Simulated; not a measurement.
# Sr on Y(0001): change of the work function, part 2 of 5

Aim: the work function of Y(0001) at several coverages of Sr (hcp site), and the dipole that each adsorbate carries.

Plane-wave DFT, PBEsol, built-in PAW.

So far, work function, upper face (eV): step 2 (the clean slab) 3.41.

### Step 3. Adsorbate added, k-mesh 4×4×1, coverage 0.111 ML

System of this step: Sr/Y(0001). The cell holds 37 atoms: 36 Y and 1 Sr. Cell: a = 10.950 Å, b = 10.950 Å, c = 29.833 Å, α = 90.0°, β = 90.0°, γ = 60.0°. Vacuum lies along c.

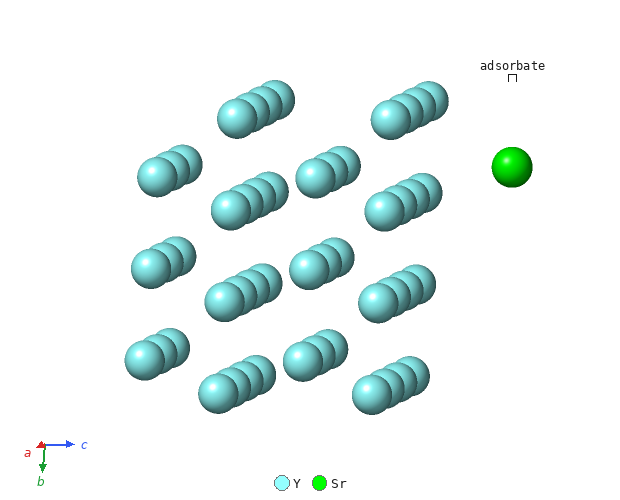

The cell of this step (yttrium teal, strontium green). Some periodic images of atoms are drawn too.

The clean slab as it ended is repeated in the plane and the adsorbate is set on one face; the cell's size fixes the coverage, and the k-mesh shrinks with it to keep the sampling density about even. Adsorbate and upper layers relax, since the dipole depends on the height.

input.yaml reads:

```yaml
crystal:
  lattice:
    - [10.95, 0.0, 0.0]
    - [5.475, 9.4829781714, 0.0]
    - [0.0, 0.0, 29.8326087914]
  atoms:
    - { symbol: "Y", position: [0.2222222222, 0.2222222222, 0.3016833044] }
    - { symbol: "Y", position: [0.0, 0.0, 0.3977887111] }
    - { symbol: "Y", position: [0.2222222222, 0.2222222222, 0.4920653612] }
    - { symbol: "Y", position: [0.0, 0.0, 0.5826788477] }
    - { symbol: "Y", position: [0.2222222222, 0.5555555556, 0.3016833044] }
    - { symbol: "Y", position: [0.0, 0.3333333333, 0.3977887111] }
    - { symbol: "Y", position: [0.2222222222, 0.5555555556, 0.4920653612] }
    - { symbol: "Y", position: [0.0, 0.3333333333, 0.5826788477] }
    - { symbol: "Y", position: [0.2222222222, 0.8888888889, 0.3016833044] }
    - { symbol: "Y", position: [0.0, 0.6666666667, 0.3977887111] }
    - { symbol: "Y", position: [0.2222222222, 0.8888888889, 0.4920653612] }
    - { symbol: "Y", position: [0.0, 0.6666666667, 0.5826788477] }
    - { symbol: "Y", position: [0.5555555556, 0.2222222222, 0.3016833044] }
    - { symbol: "Y", position: [0.3333333333, 0.0, 0.3977887111] }
    - { symbol: "Y", position: [0.5555555556, 0.2222222222, 0.4920653612] }
    - { symbol: "Y", position: [0.3333333333, 0.0, 0.5826788477] }
    - { symbol: "Y", position: [0.5555555556, 0.5555555556, 0.3016833044] }
    - { symbol: "Y", position: [0.3333333333, 0.3333333333, 0.3977887111] }
    - { symbol: "Y", position: [0.5555555556, 0.5555555556, 0.4920653612] }
    - { symbol: "Y", position: [0.3333333333, 0.3333333333, 0.5826788477] }
    - { symbol: "Y", position: [0.5555555556, 0.8888888889, 0.3016833044] }
    - { symbol: "Y", position: [0.3333333333, 0.6666666667, 0.3977887111] }
    - { symbol: "Y", position: [0.5555555556, 0.8888888889, 0.4920653612] }
    - { symbol: "Y", position: [0.3333333333, 0.6666666667, 0.5826788477] }
    - { symbol: "Y", position: [0.8888888889, 0.2222222222, 0.3016833044] }
    - { symbol: "Y", position: [0.6666666667, 0.0, 0.3977887111] }
    - { symbol: "Y", position: [0.8888888889, 0.2222222222, 0.4920653612] }
    - { symbol: "Y", position: [0.6666666667, 0.0, 0.5826788477] }
    - { symbol: "Y", position: [0.8888888889, 0.5555555556, 0.3016833044] }
    - { symbol: "Y", position: [0.6666666667, 0.3333333333, 0.3977887111] }
    - { symbol: "Y", position: [0.8888888889, 0.5555555556, 0.4920653612] }
    - { symbol: "Y", position: [0.6666666667, 0.3333333333, 0.5826788477] }
    - { symbol: "Y", position: [0.8888888889, 0.8888888889, 0.3016833044] }
    - { symbol: "Y", position: [0.6666666667, 0.6666666667, 0.3977887111] }
    - { symbol: "Y", position: [0.8888888889, 0.8888888889, 0.4920653612] }
    - { symbol: "Y", position: [0.6666666667, 0.6666666667, 0.5826788477] }
    - { symbol: Sr, position: [0.2222222222, 0.2222222222, 0.6983166956] }
kpoints:
  mp_grid: { grid: [4, 4, 1] }
hamiltonian:
  xc: pbesol
scf:
  occupations: { method: fermi_dirac, width: 0.1 }
  convergence: { dr2_threshold: 1.0e-08 }
efield:
  axis: 3
  dipole_correction: true
  ramp_position: 0.97
  ramp_width: 0.06
relax:
  f_tol: 0.02
  max_steps: 60
  constraints:
    - { sites: [0, 1, 4, 5, 8, 9, 12, 13, 16, 17, 20, 21, 24, 25, 28, 29, 32, 33] }
output:
  bader: true
  write_potential: true
  write_density: true
  volumetric_format: npy
```

Launch:

```bash
$ dft run input.yaml --threads 4 --pin off --max-ram 12288MiB --backend cpu --events-out ev --progress --plain --runs-dir out
```

Numbers of over 12 decimals in the logs are rounded to 6 here.

What it wrote:

```text
[...]
Crystal: 37 atoms, lattice volume = 3097.777 Å³
Basis set: ecut = 420 eV, 60567 PW (Γ), exchange–correlation on 150×150×400 points (8 copies of the dense FFT grid, shifted against one another)
Bands: 244, of which v1, the nominal top of the filled ones, is band 203 counted from 1 (202 counted from 0)
Symmetry: 6 space group operations
[...]
k-points: 4 of 16 (time reversal used)
[...]
SCF iter   1: F=—  HF=-140102.087015 eV  |F-HF|=—  |Δ(HF+E_count)|=         —  Δρ=3.84e-3  dr2=2.12e1  ethr=1.77e-3  p=0.586 e·Å  D=3.42e-2 V/Å  ΔV_dip=-1.02 eV  dr2_dipole=7.94e0  V_vac-E_F(+/−)=2.11/3.13 eV  ⟨swp⟩=13.0  Hψ=4816  notcnv=0
[...]
SCF iter  11: F=-140101.627540 eV  HF=-140101.627540 eV  |F-HF|=9.31e-10  |Δ(HF+E_count)|=   5.65e-8  Δρ=1.78e-7  dr2=2.92e-9  ethr=2.46e-12  p=0.398 e·Å  D=2.33e-2 V/Å  ΔV_dip=-0.69 eV  dr2_dipole=2.55e-11  V_vac-E_F(+/−)=2.73/3.42 eV  ⟨swp⟩=15.2  Hψ=9160  notcnv=0
SCF 1 converged in 11 iterations: F = -140101.627540 eV  dr2 = 2.92e-9
  Residual-converged pass: ⟨swp⟩=2.0  Hψ=996  notcnv=0  max |occ|·‖R‖ = 7.1e-9 eV (tolerance 1.0e-8 eV)  dr2=2.92e-9  dr2_onsite=1.85e-11  max |Δocc| = 2.9e-11
[...]
relax step   1: F+E_penalty+E_count = -140101.62754010 eV  Δ(F+E_penalty+E_count) = +0.000e0 eV  max|allowed force component| = 6.409e-1 eV/Å  Δτ_max = 0.0000 Å  (11 SCF iters, accepted)
[...]
SCF iter   1: F=—  HF=-140101.775837 eV  |F-HF|=—  |Δ(HF+E_count)|=         —  Δρ=1.46e-3  dr2=5.68e-1  ethr=1.18e-4  p=0.398 e·Å  D=2.33e-2 V/Å  ΔV_dip=-0.69 eV  dr2_dipole=4.85e-3  V_vac-E_F(+/−)=2.73/3.42 eV  ⟨swp⟩=2.0  Hψ=2908  notcnv=0
[...]
eigensolver tolerance schedule calibrated: the retry pair's looser diagonalisation under-reported the residual by θ = 0.15 (0.11/decade); ethr = c·dr2/N_el runs at the constant in force after the calibration composes with the one it found (an armed cap, an earlier calibration), c = 8.5e-2
[...]
SCF iter   2: F=—  HF=-140101.745455 eV  |F-HF|=—  |Δ(HF+E_count)|=   3.04e-2  Δρ=5.19e-4  dr2=2.23e-2  ethr=1.18e-4  p=0.404 e·Å  D=2.36e-2 V/Å  ΔV_dip=-0.70 eV  dr2_dipole=2.08e-4  V_vac-E_F(+/−)=2.72/3.42 eV  ⟨swp⟩=2.0  Hψ=1090  notcnv=0
[...]
SCF iter  10: F=-140101.744585 eV  HF=-140101.744585 eV  |F-HF|=1.37e-9  |Δ(HF+E_count)|=   1.67e-8  Δρ=1.58e-7  dr2=3.12e-9  ethr=2.09e-12  p=0.389 e·Å  D=2.27e-2 V/Å  ΔV_dip=-0.68 eV  dr2_dipole=2.90e-10  V_vac-E_F(+/−)=2.74/3.42 eV  ⟨swp⟩=11.8  Hψ=8098  notcnv=0
SCF 2 converged in 10 iterations: F = -140101.744585 eV  dr2 = 3.12e-9
[...]
relax step   2: F+E_penalty+E_count = -140101.74458464 eV  Δ(F+E_penalty+E_count) = -1.170e-1 eV  max|allowed force component| = 5.411e-1 eV/Å  Δτ_max = 0.1776 Å  (10 SCF iters, accepted)
SCF iter   1: F=—  HF=-140101.864391 eV  |F-HF|=—  |Δ(HF+E_count)|=         —  Δρ=1.34e-3  dr2=7.31e-1  ethr=8.20e-4  p=0.389 e·Å  D=2.27e-2 V/Å  ΔV_dip=-0.68 eV  dr2_dipole=1.08e-1  V_vac-E_F(+/−)=2.75/3.42 eV  ⟨swp⟩=5.8  Hψ=1988  notcnv=0
[...]
SCF iter   9: F=-140101.824895 eV  HF=-140101.824895 eV  |F-HF|=2.62e-9  |Δ(HF+E_count)|=   4.20e-8  Δρ=2.59e-7  dr2=8.77e-9  ethr=2.46e-12  p=0.352 e·Å  D=2.06e-2 V/Å  ΔV_dip=-0.61 eV  dr2_dipole=5.41e-10  V_vac-E_F(+/−)=2.81/3.42 eV  ⟨swp⟩=12.8  Hψ=9447  notcnv=0
SCF 3 converged in 9 iterations: F = -140101.824895 eV  dr2 = 8.77e-9
relax step   3: F+E_penalty+E_count = -140101.82489522 eV  Δ(F+E_penalty+E_count) = -8.031e-2 eV  max|allowed force component| = 1.178e-1 eV/Å  Δτ_max = 0.1949 Å  (9 SCF iters, accepted)
[...]
relax step   4: F+E_penalty+E_count = -140101.83823584 eV  Δ(F+E_penalty+E_count) = -1.334e-2 eV  max|allowed force component| = 6.904e-2 eV/Å  Δτ_max = 0.1607 Å  (10 SCF iters, accepted)
SCF iter   1: F=—  HF=-140101.843199 eV  |F-HF|=—  |Δ(HF+E_count)|=         —  Δρ=3.67e-4  dr2=7.56e-2  ethr=4.84e-5  p=0.337 e·Å  D=1.97e-2 V/Å  ΔV_dip=-0.59 eV  dr2_dipole=1.42e-2  V_vac-E_F(+/−)=2.83/3.42 eV  ⟨swp⟩=2.8  Hψ=1630  notcnv=0
[...]
SCF iter   8: F=-140101.841078 eV  HF=-140101.841078 eV  |F-HF|=2.71e-9  |Δ(HF+E_count)|=   2.22e-8  Δρ=2.55e-7  dr2=9.11e-9  ethr=2.46e-12  p=0.342 e·Å  D=2.00e-2 V/Å  ΔV_dip=-0.60 eV  dr2_dipole=1.77e-9  V_vac-E_F(+/−)=2.82/3.42 eV  ⟨swp⟩=12.5  Hψ=8876  notcnv=0
SCF 5 converged in 8 iterations: F = -140101.841078 eV  dr2 = 9.11e-9
relax step   5: F+E_penalty+E_count = -140101.84107757 eV  Δ(F+E_penalty+E_count) = -2.842e-3 eV  max|allowed force component| = 1.691e-2 eV/Å  Δτ_max = 0.0340 Å  (8 SCF iters, accepted)
NSCF: frozen V_eff on 4 k-points
[...]
SCF converged after 8 iterations
Free energy (F): -140101.841078 eV
[...]
Internal energy: -140099.203522 eV  (E = F + TS)
E sigma→0 (E₀):  -140100.522300 eV
Entropy (-TS):   -2.637555 eV (-71.285 meV/atom)
Fermi energy:    1.829921 eV
Dipole field:    D = 0.019970 V/Å  (p = 0.341874 e·Å, saw-weighted, corrected)
Work function:   Φ+ = 2.8244 eV   Φ− = 3.4202 eV
[...]
--- Forces (eV/Å), atoms counted from 1 ---
  atom   1  Y      0.00000000     0.00000000     0.30790466
  atom   2  Y     -0.03461336    -0.01998403    -0.28722306
  atom   3  Y      0.00000000     0.00000000     0.01690701
  atom   4  Y      0.01061667     0.00612954    -0.00190505
  atom   5  Y      0.00052510     0.00226616     0.31098197
  atom   6  Y     -0.03668151     0.02117808    -0.35113565
  atom   7  Y     -0.00224884    -0.00196452     0.00415970
  atom   8  Y     -0.00506312     0.00292320    -0.00149101
  atom   9  Y     -0.00170000    -0.00158783     0.31098197
  atom  10  Y     -0.00000000     0.03996807    -0.28722306
  atom  11  Y      0.00057690     0.00292981     0.00415970
  atom  12  Y      0.00000000    -0.01225908    -0.00190505
  atom  13  Y      0.00222510    -0.00067833     0.31098197
  atom  14  Y     -0.00000000    -0.04235616    -0.35113565
  atom  15  Y     -0.00282574    -0.00096529     0.00415970
  atom  16  Y      0.00000000    -0.00584639    -0.00149101
  atom  17  Y      0.00000000     0.00000000     0.31542653
  atom  18  Y      0.03668151     0.02117808    -0.35113565
  atom  19  Y      0.00000000     0.00000000     0.00048337
  atom  20  Y      0.00506312     0.00292320    -0.00149101
  atom  21  Y      0.00170000    -0.00158783     0.31098197
  atom  22  Y      0.00930900    -0.00537455    -0.30444210
  atom  23  Y     -0.00057690     0.00292981     0.00415970
  atom  24  Y     -0.00713022     0.00411664    -0.00403520
  atom  25  Y     -0.00222510    -0.00067833     0.31098197
  atom  26  Y      0.03461336    -0.01998403    -0.28722306
  atom  27  Y      0.00282574    -0.00096529     0.00415970
  atom  28  Y     -0.01061667     0.00612954    -0.00190505
  atom  29  Y     -0.00052510     0.00226616     0.31098197
  atom  30  Y     -0.00000000     0.01074911    -0.30444210
  atom  31  Y      0.00224884    -0.00196452     0.00415970
  atom  32  Y      0.00000000    -0.00823327    -0.00403520
  atom  33  Y      0.00000000     0.00000000     0.31304669
  atom  34  Y     -0.00930900    -0.00537455    -0.30444210
  atom  35  Y     -0.00000000     0.00000000     0.00220868
  atom  36  Y      0.00713022     0.00411664    -0.00403520
  atom  37  Sr     0.00000000     0.00000000     0.00393194
  max |Σ_I F_I| component: 6.27e-5 eV/Å
--- Band table (eV) ---
  k-point 0: bands = [... 199 lower, 1.7415, 1.7415, 1.7452, 1.7454, 1.8234, 1.8234, 1.8303, 1.8303, ... 37 higher]
  k-point 1: bands = [... 199 lower, 1.7392, 1.7568, 1.7874, 1.7931, 1.8436, 1.8810, 1.8885, 1.8995, ... 37 higher]
  k-point 2: bands = [... 199 lower, 1.7549, 1.7933, 1.8040, 1.8146, 1.8375, 1.8948, 1.9246, 1.9339, ... 37 higher]
  k-point 3: bands = [... 199 lower, 1.7696, 1.7811, 1.8002, 1.8045, 1.8089, 1.8319, 1.8848, 1.9035, ... 37 higher]
--- Relaxed structure (5 steps of the walk, 5 accepted, 0 SCFs on fresh bases) ---
  F+E_penalty+E_count = -140101.84107757 eV   max|allowed force component| = 1.691e-2 eV/Å
  atoms:
    - { symbol: Y, position: [0.222222, 0.222222, 0.301683] }
    - { symbol: Y, position: [-1.1111125783211261e-11, -1.111112578321126e-11, 0.397789] }
    - { symbol: Y, position: [0.222222, 0.222222, 0.489064] }
    - { symbol: Y, position: [0.00454147, 0.00454147, 0.586036] }
    - { symbol: Y, position: [0.222222, 0.555556, 0.301683] }
    - { symbol: Y, position: [2.2222224060897133e-11, 0.333333, 0.397789] }
    - { symbol: Y, position: [0.220601, 0.558115, 0.491827] }
    - { symbol: Y, position: [0.00286407, 0.331901, 0.579047] }
    - { symbol: Y, position: [0.222222, 0.888889, 0.301683] }
    - { symbol: Y, position: [-1.1111112030448567e-11, 0.666667, 0.397789] }
    - { symbol: Y, position: [0.220601, 0.887950, 0.491827] }
    - { symbol: Y, position: [0.00454147, 0.657584, 0.586036] }
    - { symbol: Y, position: [0.555556, 0.222222, 0.301683] }
    - { symbol: Y, position: [0.333333, 2.2222210308134437e-11, 0.397789] }
    - { symbol: Y, position: [0.558115, 0.220601, 0.491827] }
    - { symbol: Y, position: [0.331901, 0.00286407, 0.579047] }
    - { symbol: Y, position: [0.555556, 0.555556, 0.301683] }
    - { symbol: Y, position: [0.333333, 0.333333, 0.397789] }
    - { symbol: Y, position: [0.555556, 0.555556, 0.493552] }
    - { symbol: Y, position: [0.331901, 0.331901, 0.579047] }
    - { symbol: Y, position: [0.555556, 0.888889, 0.301683] }
    - { symbol: Y, position: [0.333333, 0.666667, 0.397789] }
    - { symbol: Y, position: [0.558115, 0.887950, 0.491827] }
    - { symbol: Y, position: [0.330775, 0.667946, 0.583880] }
    - { symbol: Y, position: [0.888889, 0.222222, 0.301683] }
    - { symbol: Y, position: [0.666667, -1.111112578321126e-11, 0.397789] }
    - { symbol: Y, position: [0.887950, 0.220601, 0.491827] }
    - { symbol: Y, position: [0.657584, 0.00454147, 0.586036] }
    - { symbol: Y, position: [0.888889, 0.555556, 0.301683] }
    - { symbol: Y, position: [0.666667, 0.333333, 0.397789] }
    - { symbol: Y, position: [0.887950, 0.558115, 0.491827] }
    - { symbol: Y, position: [0.667946, 0.330775, 0.583880] }
    - { symbol: Y, position: [0.888889, 0.888889, 0.301683] }
    - { symbol: Y, position: [0.666667, 0.666667, 0.397789] }
    - { symbol: Y, position: [0.888889, 0.888889, 0.494654] }
    - { symbol: Y, position: [0.667946, 0.667946, 0.583880] }
    - { symbol: Sr, position: [0.222222, 0.222222, 0.681581] }
--- Bader charges: 37 sites ---
  site symbol  charge [e]  shift [e] shared [e]
     0      Y     -0.0703     0.0000    -0.0896
     1      Y      0.1507     0.0000     0.1374
     2      Y      0.0692     0.0000     0.0648
     3      Y     -0.0274     0.0000    -0.0274
     4      Y     -0.0638     0.0000    -0.0638
     5      Y      0.1527     0.0000     0.1338
     6      Y      0.1186     0.0000     0.0863
     7      Y     -0.2982     0.0000    -0.2982
     8      Y     -0.0638     0.0000    -0.0638
     9      Y      0.1507     0.0000     0.1374
    10      Y      0.1186     0.0000     0.0863
    11      Y     -0.0274     0.0000    -0.0274
    12      Y     -0.0638     0.0000    -0.0638
    13      Y      0.1527     0.0000     0.1338
    14      Y      0.1186     0.0000     0.0863
    15      Y     -0.2982     0.0000    -0.2982
    16      Y     -0.0611     0.0000    -0.0797
    17      Y      0.1527     0.0000     0.1338
    18      Y      0.1909     0.0000     0.1384
    19      Y     -0.2983     0.0000    -0.2983
    20      Y     -0.0638     0.0000    -0.0638
    21      Y     -0.0344     0.0000    -0.0616
    22      Y      0.1186     0.0000     0.0863
    23      Y     -0.0420     0.0000    -0.0565
    24      Y     -0.0638     0.0000    -0.0638
    25      Y      0.1507     0.0000     0.1374
    26      Y      0.1186     0.0000     0.0863
    27      Y     -0.0274     0.0000    -0.0274
    28      Y     -0.0638     0.0000    -0.0638
    29      Y     -0.0344     0.0000    -0.0616
    30      Y      0.1187     0.0000     0.0863
    31      Y     -0.0420     0.0000    -0.0565
    32      Y     -0.0588     0.0000    -0.0780
    33      Y     -0.0345     0.0000    -0.0616
    34      Y     -0.1403     0.0000    -0.1470
    35      Y     -0.0420     0.0000    -0.0565
    36     Sr      0.5741     0.0000     0.5741
  maxima off the nuclei: 6, with 0.5367 electrons
  on the straight line to a nucleus their density falls by 3.0e-4 to 2.8e-3 of itself; PAW files or a low cutoff
  can make one that falls by little (a run on other files and one at a higher cutoff tell): if they did, read the shared
  charge, to which what the maxima have on the atom's side is counted
  estimated error of the sums over rays = 6.7e-4 e
```

The job ended after 11 min (4 threads of Arm Neoverse V1, shared host; peak memory 9.1 GiB; 44 min of CPU time).

Relaxation path:

| step | energy less that of the first step (eV) | largest force component (eV/Å) |
| --- | --- | --- |
| 1 | 0.0000 | 0.6409 |
| 2 | -0.1170 | 0.5411 |
| 3 | -0.1974 | 0.1178 |
| 4 | -0.2107 | 0.0690 |
| 5 | -0.2135 | 0.0169 |

Forces are held to the 6 operations that the run works with; a distortion that breaks them can't arise in this run.

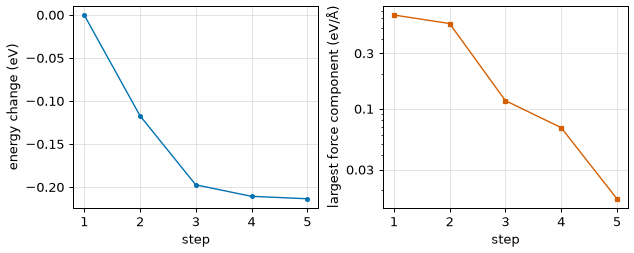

Energy and largest force along the relaxation.

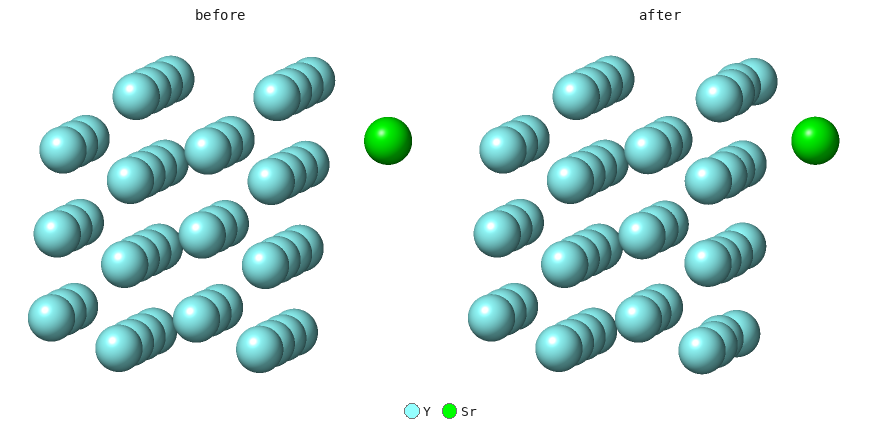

The structure before and after the relaxation, drawn at the same scale.

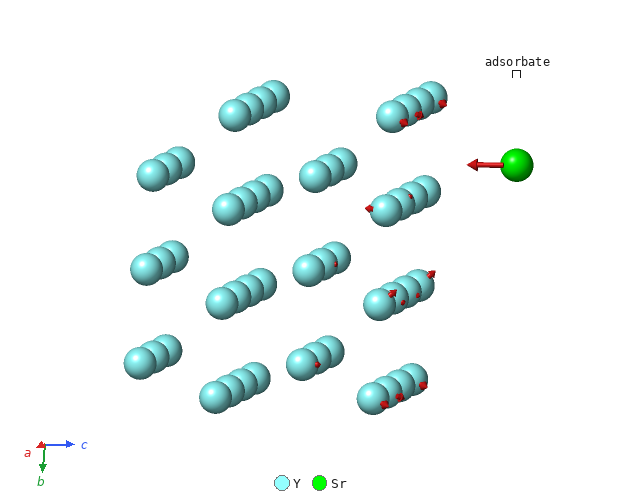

Displacements in the relaxation, exaggerated; the longest in the cell stands for 0.50 Å. Some periodic images of atoms are drawn too.

The atoms that moved most (Å):

| atom | dx | dy | dz | length |
| --- | --- | --- | --- | --- |
| Sr37 | 0.000 | 0.000 | -0.499 | 0.499 |
| Y28 | -0.075 | 0.043 | 0.100 | 0.132 |
| Y4 | 0.075 | 0.043 | 0.100 | 0.132 |
| Y12 | 0.000 | -0.086 | 0.100 | 0.132 |
| Y20 | -0.024 | -0.014 | -0.108 | 0.112 |
| Y8 | 0.024 | -0.014 | -0.108 | 0.112 |
| Y16 | 0.000 | 0.027 | -0.108 | 0.112 |
| Y3 | 0.000 | 0.000 | -0.090 | 0.090 |

Final coordinates:

```xyz
37
Lattice="10.9500 0.0000 0.0000 5.4750 9.4830 0.0000 0.0000 0.0000 29.8326" Properties=species:S:1:pos:R:3
Y     3.6500    2.1073    9.0000
Y     0.0000    0.0000   11.8671
Y     3.6500    2.1073   14.5901
Y     0.0746    0.0431   17.4830
Y     5.4750    5.2683    9.0000
Y     1.8250    3.1610   11.8671
Y     5.4713    5.2926   14.6725
Y     1.8485    3.1474   17.2745
Y     7.3000    8.4293    9.0000
Y     3.6500    6.3220   11.8671
Y     7.2771    8.4204   14.6725
Y     3.6500    6.2359   17.4830
Y     7.3000    2.1073    9.0000
Y     3.6500    0.0000   11.8671
Y     7.3192    2.0920   14.6725
Y     3.6500    0.0272   17.2745
Y     9.1250    5.2683    9.0000
Y     5.4750    3.1610   11.8671
Y     9.1250    5.2683   14.7239
Y     5.4515    3.1474   17.2745
Y    10.9500    8.4293    9.0000
Y     7.3000    6.3220   11.8671
Y    10.9729    8.4204   14.6725
Y     7.2790    6.3341   17.4187
Y    10.9500    2.1073    9.0000
Y     7.3000    0.0000   11.8671
Y    10.9308    2.0920   14.6725
Y     7.2254    0.0431   17.4830
Y    12.7750    5.2683    9.0000
Y     9.1250    3.1610   11.8671
Y    12.7787    5.2926   14.6725
Y     9.1250    3.1367   17.4187
Y    14.6000    8.4293    9.0000
Y    10.9500    6.3220   11.8671
Y    14.6000    8.4293   14.7568
Y    10.9710    6.3341   17.4187
Sr    3.6500    2.1073   20.3333
```

This step gave:

```
energy at zero smearing        : -140100.5223 eV
work function, upper face      : 2.824 eV
work function, lower face      : 3.420 eV
dipole along the normal        : 0.3419 e·Å
step between the vacuum levels : -0.5957 eV
```

Running mean over 2.867 Å of the planar mean; the ramp of the sawtooth is left out. The electron's electrostatic potential energy less the Fermi level by z:

| z (Å) | electron's electrostatic potential energy less the Fermi level (eV) |
| --- | --- |
| 4 | 3.41 |
| 6 | 3.08 |
| 8 | -4.01 |
| 10 | -5.49 |
| 12 | -5.42 |
| 14 | -5.50 |
| 16 | -6.15 |
| 18 | -5.17 |
| 20 | 1.48 |
| 22 | 2.44 |
| 24 | 2.81 |
| 26 | 2.82 |

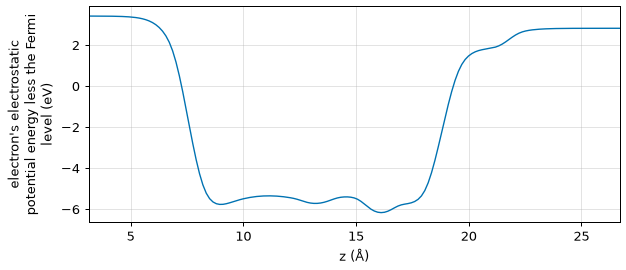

Electron's electrostatic potential energy less the Fermi level against z.

The relaxation took 5 steps and lowered the energy by 0.21 eV; the largest force on the free atoms ends at 0.017 eV/Å.

The covered face has 2.82 eV, -0.59 eV against the clean one; the bare back face has moved by -0.00 eV, a measure of how thin the slab is.

[end of part 2 of 5]

[Logs are printed without paths, hosts, clocks, repeated set-up lines and the standing remarks that a program may print on its own settings, such as how far it seeks lower states.]

[Hosts, paths, dates, database ids (printed as entryN), source tags and the programs' standing remarks are cut or masked in the printed files.]

[Maps of the electrostatic potential energy from the program leave out the sawtooth potential of an applied field or a dipole correction, so their vacuum need not be flat; planar profiles and work functions include it.]
